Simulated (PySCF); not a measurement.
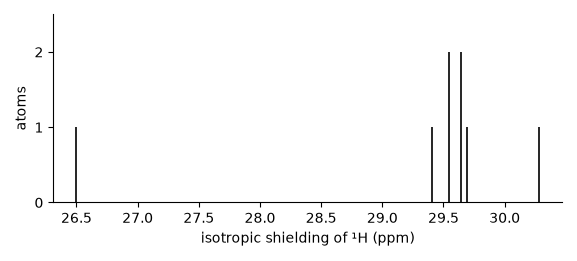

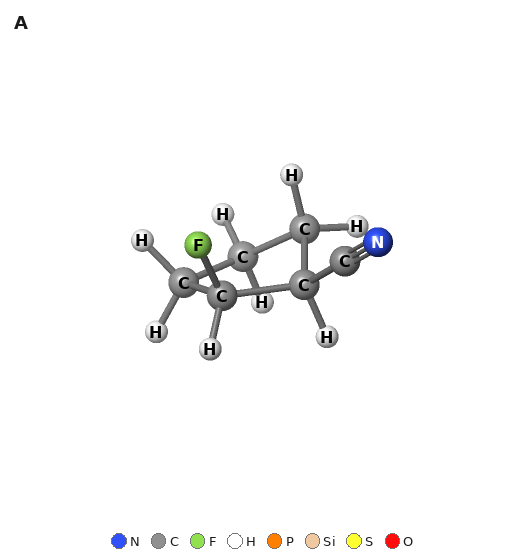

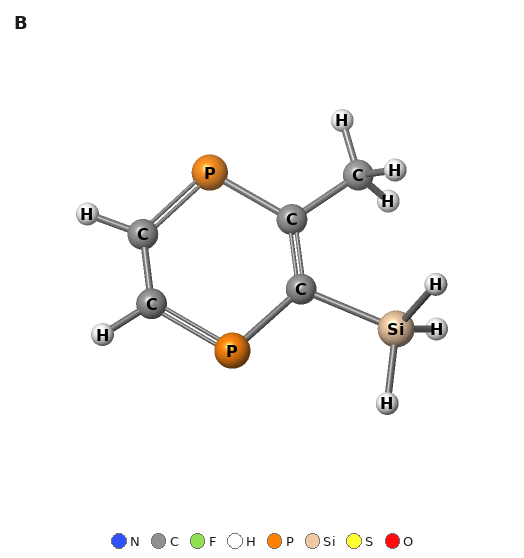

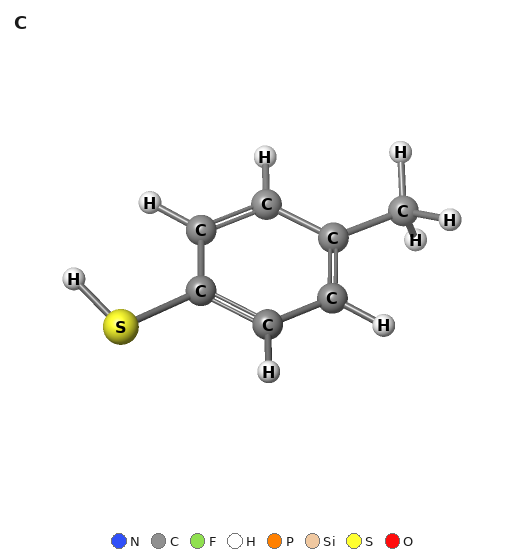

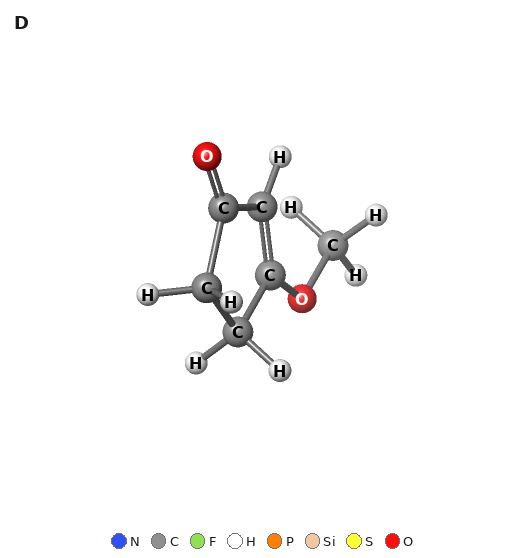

The sticks are computed shieldings of one of the molecules, for one fixed geometry (GFN2-xTB) with near-equal lines merged to their mean. Low shielding means a high chemical shift. Method: GIAO PBE0/pcSseg-1 NMR shielding, non-relativistic, gas phase (PySCF 2.14.0).

Which molecule gives this pattern?

A, `N#C[C@@H]1CCC[C@@H]1F`. Its 8 H atoms give lines at 26.50, 29.41, 29.55 (2 atoms), 29.64 (2 atoms), 29.69, 30.28 ppm.

The geometry is semi-empirical. Around P, Si such bond lengths and angles can be off by a tenth of an ångström or more and by several degrees, and values that hang on the shape move with them.

Timing: 4 timed runs behind this (PBE0/pcSseg-1 NMR shielding; inputs of 16 atoms) took 20 to 32 s of wall time each, on one thread (processor not recorded).
